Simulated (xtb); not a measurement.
# C5H4O2 (Pyranone) at GFN1-xTB

Aim: the electronic atomisation energy of C5H4O2 (Pyranone) at GFN1-xTB, from 4 runs. 

Program for the calculation: xtb 6.7.1.

5 further runs of the same task are left out: 5 set aside as unsound or not needed.

## (1) Starting point

The species is C5H4O2 (11 atoms), meant as a singlet with charge 0. SMILES: `O=c1ccocc1`. Geometry: relaxed at GFN2-xTB.

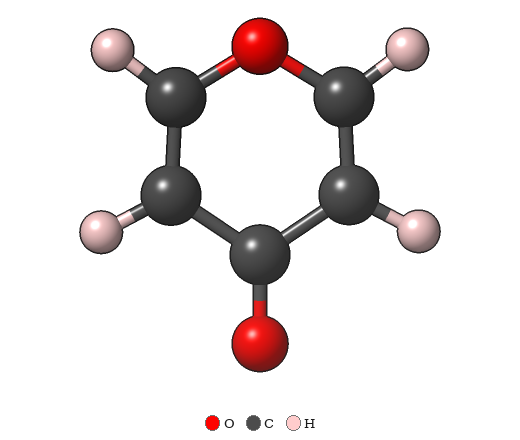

The structure, seen from a chosen angle (oxygen red, carbon dark grey, hydrogen pink).

## (2) Energy and forces at GFN1-xTB

start.xyz

```xyz
11
Pyranone
O      0.37145    -2.40831    -0.42938
C      0.18759    -1.22433    -0.21850
C     -0.41313    -0.69442     1.00769
C     -0.58521     0.62367     1.18032
O     -0.23694     1.55494     0.27862
C      0.31736     1.12766    -0.86736
C      0.54250    -0.16056    -1.16084
H     -0.71388    -1.39358     1.77011
H     -1.02227     1.06665     2.06431
H      0.56097     1.95004    -1.52598
H      0.99157    -0.44178    -2.09899
```

Started as:

```console
$ xtb start.xyz --grad --gfn 1 --json --parallel 1 > run.log 2> xtb.err
```

Standard output:

```text
* xtb version 6.7.1
[...]
          :  # basis functions                  36          :
[...]
          :  # electrons                        36          :
[...]
          :  Hamiltonian                  GFN1-xTB          :
[...]
          :  net charge                          0          :
          :  unpaired electrons                  0          :
[...]
   *** convergence criteria satisfied after 10 iterations ***
[...]
         ::                     SUMMARY                     ::
         :::::::::::::::::::::::::::::::::::::::::::::::::::::
         :: total energy             -22.089382841041 Eh    ::
         :: gradient norm              0.012285254883 Eh/a0 ::
         :: HOMO-LUMO gap              3.582582081502 eV    ::
         ::.................................................::
         :: SCC energy               -22.349324769700 Eh    ::
         :: -> electrostatic           0.083008098173 Eh    ::
         :: repulsion energy           0.264130338932 Eh    ::
         :: dispersion energy         -0.004188410273 Eh    ::
         :: halogen bond corr.         0.000000000000 Eh    ::
         :: add. restraining           0.000000000000 Eh    ::
         :: total charge              -0.000000000000 e     ::
         :::::::::::::::::::::::::::::::::::::::::::::::::::::
[...]
        18        2.0000           -0.4324824             -11.7684 (HOMO)
        19                         -0.3008249              -8.1859 (LUMO)
[...]
          | TOTAL ENERGY              -22.089382841041 Eh   |
          | GRADIENT NORM               0.012285254883 Eh/α |
          | HOMO-LUMO GAP               3.582582081502 eV   |
           -------------------------------------------------
[...]
```

Standard error:

```text
normal termination of xtb
```

Run time: 0.098 s. Hardware: 1 thread of AMD EPYC 7R43 (Zen 3), shared host.

## (3) The C atom: the energy at GFN1-xTB

.CHRG

```
0
```

.UHF

```
2
```

struc.xyz

```xyz
1

C      0.00000     0.00000     0.00000
```

Run the same way, it converges to -1.73932 Eh (log not shown).

## (4) The H atom: a single-point energy at GFN1-xTB

in.coord

```
$coord angs
     0.0000000     0.0000000     0.0000000  H
$end
```

Run the same way, it converges to -0.40143 Eh (log not shown).

## (5) The O atom: the energy at GFN1-xTB

start.xyz

```xyz
1
O
O      0.00000000     0.00000000     0.00000000
```

Started as:

```console
$ xtb start.xyz --gfn 1 --chrg 0 -u 2 --scc > xtb.out 2> xtb.err
```

Standard output:

```text
* xtb version 6.7.1
[...]
          :  # basis functions                   4          :
[...]
          :  # electrons                         6          :
[...]
          :  Hamiltonian                  GFN1-xTB          :
[...]
          :  net charge                          0          :
          :  unpaired electrons                  2          :
[...]
   *** convergence criteria satisfied after 3 iterations ***
[...]
         ::                     SUMMARY                     ::
         :::::::::::::::::::::::::::::::::::::::::::::::::::::
         :: total energy              -4.350838196078 Eh    ::
         :: gradient norm              0.000000000000 Eh/a0 ::
         :: HOMO-LUMO gap              0.000000000000 eV    ::
         ::.................................................::
         :: SCC energy                -4.350838196078 Eh    ::
         :: -> electrostatic           0.000000000000 Eh    ::
         :: repulsion energy           0.000000000000 Eh    ::
         :: dispersion energy          0.000000000000 Eh    ::
         :: halogen bond corr.         0.000000000000 Eh    ::
         :: add. restraining           0.000000000000 Eh    ::
         :: total charge              -0.000000000000 e     ::
         :::::::::::::::::::::::::::::::::::::::::::::::::::::
[...]
         4        1.3333           -0.6573188             -17.8866 (HOMO)
      -------------------------------------------------------------
[...]
          | TOTAL ENERGY               -4.350838196078 Eh   |
          | GRADIENT NORM               0.000000000000 Eh/α |
          | HOMO-LUMO GAP              17.886554000000 eV   |
           -------------------------------------------------
[...]
```

Standard error:

```text
normal termination of xtb
```

Run time: 0.065 s. Hardware: 1 thread of AMD EPYC 7R43 (Zen 3), shared host.

## (6) Summary of results

At GFN1-xTB:

| quantity | value |
| --- | --- |
| molecule: total energy | -22.08938 Eh |
| molecule: dipole moment | 5.07 D |
| molecule: HOMO energy | -11.77 eV |
| molecule: LUMO energy | -8.19 eV |
| molecule: HOMO–LUMO gap | 3.58 eV |
| molecule: dispersion energy | -11.00 kJ/mol |
| molecule: largest force on an atom | 0.233 eV/Å |
| C atom: total energy | -1.73932 Eh |
| C atom: dipole moment | 0.00 D |
| C atom: HOMO energy (partly filled) | -10.05 eV |
| C atom: LUMO energy | -10.05 eV |
| H atom: total energy | -0.40143 Eh |
| H atom: dipole moment | 0.00 D |
| H atom: HOMO energy (partly filled) | -10.92 eV |
| O atom: total energy | -4.35084 Eh |
| O atom: dipole moment | 0.00 D |
| O atom: HOMO energy (partly filled) | -17.89 eV |
| electronic atomisation energy | 83.957 eV |

In words: The method runs without spin polarisation, so open shells lack the exchange term that lowers high spin: such energies come out too high. Taking the molecule apart into free atoms costs 83.96 eV (1936 kcal/mol), before zero-point energy and without spin-orbit coupling. Tight-binding and semi-empirical models aren't fitted to free atoms, so this value can be far from the true one. Mulliken charges (molecule) run from -0.53 on O1 to +0.39 on C2.
